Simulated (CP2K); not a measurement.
# CH7AlSeSi (SMILES [AlH2][CH2][Se][SiH3]): GFN1-xTB

What is the energy difference between two shapes of CH7AlSeSi at GFN1-xTB? 

The results are computed with CP2K 2026.2.

1 further run of the same task is left out (set aside as unsound or not needed).

### Step 1. The system as given

The species is CH7AlSeSi (11 atoms), meant as a singlet with charge 0. As SMILES, `[AlH2][CH2][Se][SiH3]`. The shape comes from a force field and isn't a relaxed structure. This is one conformer, not always the lowest.

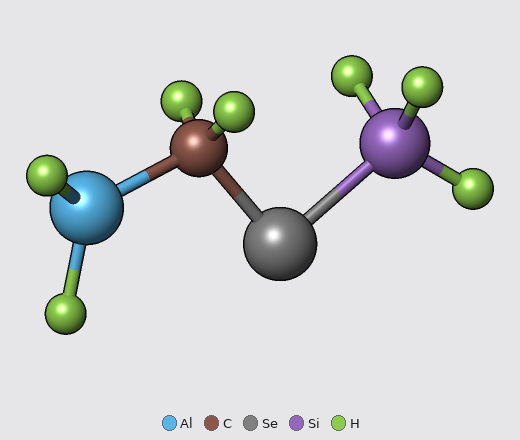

The structure, seen from a chosen angle (aluminium blue, carbon brown, selenium grey, silicon purple, hydrogen green).

### Step 2. Energy and gradient at GFN1-xTB

File molecule.xyz:

```xyz
11

Al    -0.531700     2.486500    -0.427500
C     -0.480900     0.546900    -0.285800
Se     0.991800     0.075500     0.844200
Si     0.667300    -2.145000     0.616600
H      0.329000     3.389400     0.532500
H     -0.713000     3.162200    -1.908200
H     -1.396700     0.175000     0.159300
H     -0.296800     0.133900    -1.303600
H     -0.754700    -2.431200     1.161500
H      1.581300    -2.929100     1.411800
H      0.669800    -2.521200    -0.780200
```

File run.inp:

```
&GLOBAL
 PROJECT run
 RUN_TYPE ENERGY_FORCE
 PRINT_LEVEL MEDIUM
&END GLOBAL

&FORCE_EVAL
 METHOD Quickstep
 &DFT
  CHARGE 0
  MULTIPLICITY 1
  &QS
   METHOD XTB
   EPS_DEFAULT 1.0E-10
   &XTB
    GFN_TYPE 1
    CHECK_ATOMIC_CHARGES F
   &END XTB
  &END QS
  &POISSON
   PERIODIC NONE
   POISSON_SOLVER ANALYTIC
  &END POISSON
  &SCF
   SCF_GUESS ATOMIC
   EPS_SCF 1.0E-06
   MAX_SCF 150
   ADDED_MOS 2
   &DIAGONALIZATION
    ALGORITHM STANDARD
   &END DIAGONALIZATION
   &MIXING
    METHOD BROYDEN_MIXING
    ALPHA 0.2
    NBUFFER 8
   &END MIXING
  &END SCF
  &PRINT
   &MOMENTS
    PERIODIC F
    REFERENCE COM
    MAX_MOMENT 1
   &END MOMENTS
   &MO ON
    ENERGIES T
    OCCUPATION_NUMBERS T
    NDIGITS 6
    &EACH
     QS_SCF 0
    &END EACH
    ADD_LAST NUMERIC
   &END MO
   &HIRSHFELD OFF
   &END HIRSHFELD
  &END PRINT
 &END DFT
 &SUBSYS
  &CELL
   ABC [angstrom] 19 22.3 19.3
   PERIODIC NONE
  &END CELL
  &TOPOLOGY
   COORD_FILE_NAME molecule.xyz
   COORD_FILE_FORMAT XYZ
   &CENTER_COORDINATES
   &END CENTER_COORDINATES
  &END TOPOLOGY
 &END SUBSYS
 &PRINT
  &FORCES ON
  &END FORCES
 &END PRINT
&END FORCE_EVAL
```

The run is started by

```bash
$ OMP_NUM_THREADS=1 cp2k.psmp run.inp > run.out
```

Log:

```text
CP2K| version string:                                       CP2K version 2026.2
[...]
 GLOBAL| Method name                                                        CP2K
[...]
 GLOBAL| Run type                                                   ENERGY_FORCE
[...]
                             - Atoms:                                         11
[...]
                             - Spherical basis functions:                     45
[...]
 Number of electrons:                                                         24
[...]
     1 NoMix/Diag. 0.20E+00    0.0     0.30870898       -12.3566995742 -1.24E+01
[...]
    30 Broy./Diag. 0.20E+00    0.0     0.00000032       -12.3738013649  4.58E-08
  *** SCF run converged in    30 steps ***
[...]
 TB_DIPOLE| Moment [Debye]         -0.13244619      -0.13475946       0.35549258
 TB_DIPOLE| Derivative [a.u.]       0.00000000       0.00000000       0.00000000
[...]
 ENERGY| Total FORCE_EVAL ( QS ) energy [hartree]            -12.373801456435976
 FORCES| Atomic forces [hartree/bohr]
 FORCES|   Atom     x               y               z               |f|
 FORCES|      1  1.86264307E-02  1.10299150E-02 -1.47617639E-02   2.62013858E-02
 FORCES|      2 -1.26680012E-02  2.14253545E-03 -1.81925317E-02   2.22718863E-02
 FORCES|      3  2.13145509E-02 -1.61821283E-02  1.44108396E-02   3.03947965E-02
 FORCES|      4 -2.64309788E-02  1.81523736E-02  1.19746931E-02   3.42271615E-02
 FORCES|      5 -5.56433293E-03 -9.13908480E-04  2.47358957E-03   6.15757055E-03
 FORCES|      6 -4.52113507E-03 -3.54094061E-03  1.07451116E-02   1.21834456E-02
 FORCES|      7 -5.32589494E-03 -9.21033624E-03 -6.05220043E-03   1.22402851E-02
 FORCES|      8 -1.00965583E-02  9.92382139E-04  1.05755859E-02   1.46549763E-02
 FORCES|      9  2.14705588E-02  8.57324765E-04 -9.84925474E-03   2.36374221E-02
 FORCES|     10  2.51084669E-03 -1.27742553E-04 -6.73157154E-04   2.60265438E-03
 FORCES|     11  6.84514031E-04 -3.19947476E-03 -6.50912033E-04   3.33599830E-03
 FORCES| Sum     2.34512930E-16  3.72965547E-17 -2.30935063E-17
 FORCES| Total atomic force                                       2.38580505E-16
[...]
```

Run time: 1 s. Hardware: 1 thread of Intel Xeon 6975P-C (Granite Rapids), shared host; peak memory 0.19 GiB.

### Step 3. The distorted shape at the same level

File molecule.xyz:

```xyz
11

Al    -0.641300     2.472540    -0.422365
C     -0.479144     0.559246    -0.271387
Se     0.993696     0.037683     0.832912
Si     0.675204    -2.214481     0.533949
H      0.292738     3.384759     0.544357
H     -0.716790     3.150527    -1.930623
H     -1.403547     0.116280     0.127796
H     -0.220076     0.110289    -1.260819
H     -0.691259    -2.451604     1.061182
H      1.619627    -2.991035     1.430947
H      0.608205    -2.512115    -0.803164
```

File job.inp:

```
&FORCE_EVAL
  METHOD QS
  &DFT
    CHARGE 0
    MULTIPLICITY 1
    ! Quickstep
    &QS
      METHOD XTB
      EPS_DEFAULT 1.0E-10
      &XTB
        GFN_TYPE 1
        CHECK_ATOMIC_CHARGES F
      &END
    &END
    &POISSON
      PERIODIC NONE
      POISSON_SOLVER ANALYTIC
    &END
    ! SCF settings
    &SCF
      SCF_GUESS ATOMIC
      EPS_SCF 1.0E-06
      MAX_SCF 150
      ADDED_MOS 2
      &DIAGONALIZATION
        ALGORITHM STANDARD
      &END
      &MIXING
        METHOD BROYDEN_MIXING
        ALPHA 0.2
        NBUFFER 8
      &END
    &END
    ! extra output
    &PRINT
      &MOMENTS
        PERIODIC F
        REFERENCE COM
        MAX_MOMENT 1
      &END
      &MO ON
        ENERGIES T
        OCCUPATION_NUMBERS T
        NDIGITS 6
        &EACH
          QS_SCF 0
        &END
        ADD_LAST NUMERIC
      &END
      &HIRSHFELD OFF
      &END
    &END
  &END
  ! structure
  &SUBSYS
    &CELL
      ABC [angstrom] 19 22.4 19.4
      PERIODIC NONE
    &END
    &TOPOLOGY
      COORD_FILE_NAME molecule.xyz
      COORD_FILE_FORMAT XYZ
      &CENTER_COORDINATES
      &END
    &END
  &END
  ! extra output
  &PRINT
    &FORCES ON
    &END
  &END
&END

&GLOBAL
  PROJECT_NAME job
  RUN_TYPE ENERGY_FORCE
  PRINT_LEVEL MEDIUM
&END
```

The run is started by

```bash
$ OMP_NUM_THREADS=1 cp2k.psmp job.inp > job.out
```

Log:

```text
CP2K| version string:                                       CP2K version 2026.2
[...]
 GLOBAL| Method name                                                        CP2K
[...]
 GLOBAL| Run type                                                   ENERGY_FORCE
[...]
                             - Atoms:                                         11
[...]
                             - Spherical basis functions:                     45
[...]
 Number of electrons:                                                         24
[...]
     1 NoMix/Diag. 0.20E+00    0.0     0.32498166       -12.3459168745 -1.23E+01
[...]
    33 Broy./Diag. 0.20E+00    0.0     0.00000028       -12.3626092130  7.27E-08
  *** SCF run converged in    33 steps ***
[...]
 TB_DIPOLE| Moment [Debye]         -0.34394358      -0.50825406       0.19724154
 TB_DIPOLE| Derivative [a.u.]       0.00000000       0.00000000       0.00000000
[...]
 ENERGY| Total FORCE_EVAL ( QS ) energy [hartree]            -12.362609258453476
 FORCES| Atomic forces [hartree/bohr]
 FORCES|   Atom     x               y               z               |f|
 FORCES|      1  2.89851339E-02  1.99639785E-02 -1.34557632E-02   3.76796496E-02
 FORCES|      2 -1.80026016E-02 -1.61484012E-02 -1.84255937E-02   3.04034049E-02
 FORCES|      3  2.25320864E-02 -2.11990564E-02  1.80477464E-02   3.58164216E-02
 FORCES|      4 -2.02415079E-03  2.89714812E-02  5.25853782E-02   6.00721725E-02
 FORCES|      5 -1.11331285E-02 -3.72262835E-03 -1.21615639E-03   1.18018451E-02
 FORCES|      6 -7.00744649E-03 -4.55354250E-03  1.29100993E-02   1.53788725E-02
 FORCES|      7  2.49349785E-03 -4.75199129E-03 -7.61448670E-03   9.31554402E-03
 FORCES|      8 -1.56534265E-02  7.26095316E-03  7.24319113E-03   1.87140327E-02
 FORCES|      9  6.65134155E-03 -3.59411056E-03 -2.52436209E-03   7.97059465E-03
 FORCES|     10 -1.04377069E-02  9.69496870E-03 -1.59367601E-02   2.13756512E-02
 FORCES|     11  3.59640112E-03 -1.19216513E-02 -3.16132930E-02   3.39773478E-02
 FORCES| Sum    -7.19910243E-17 -1.37043155E-16  3.46944695E-17
 FORCES| Total atomic force                                       1.58641861E-16
[...]
```

Run time: 0.98 s. Hardware: 1 thread of Intel Xeon 6975P-C (Granite Rapids), shared host; peak memory 0.19 GiB.

### Step 4. Outcome

At GFN1-xTB:

| quantity | value |
| --- | --- |
| first shape: total energy | -12.37380 Eh |
| first shape: dipole moment (from atomic charges alone) | 0.40 D |
| first shape: HOMO energy | -11.00 eV |
| first shape: LUMO energy | -6.69 eV |
| first shape: HOMO–LUMO gap | 4.31 eV |
| first shape: dispersion energy | -10.93 kJ/mol |
| first shape: largest force on an atom | 1.760 eV/Å |
| distorted shape: total energy | -12.36261 Eh |
| distorted shape: dipole moment (from atomic charges alone) | 0.64 D |
| distorted shape: HOMO energy | -10.89 eV |
| distorted shape: LUMO energy | -7.02 eV |
| distorted shape: HOMO–LUMO gap | 3.86 eV |
| distorted shape: dispersion energy | -10.91 kJ/mol |
| distorted shape: largest force on an atom | 3.089 eV/Å |
| energy change with the atoms displaced | 0.305 eV |

**Reading.** With the atoms displaced the energy rises by 0.30 eV (7.0 kcal/mol). The first shape isn't relaxed at this level, so the change isn't measured from a minimum. The largest force (first shape) is 1.76 eV/Å: the shape isn't a stationary point for this species at this level. The dipole (first shape) comes from point charges on the atoms alone, without atomic dipoles, so it is partial. The dipole (distorted shape) comes from point charges on the atoms alone, without atomic dipoles, so it is partial.
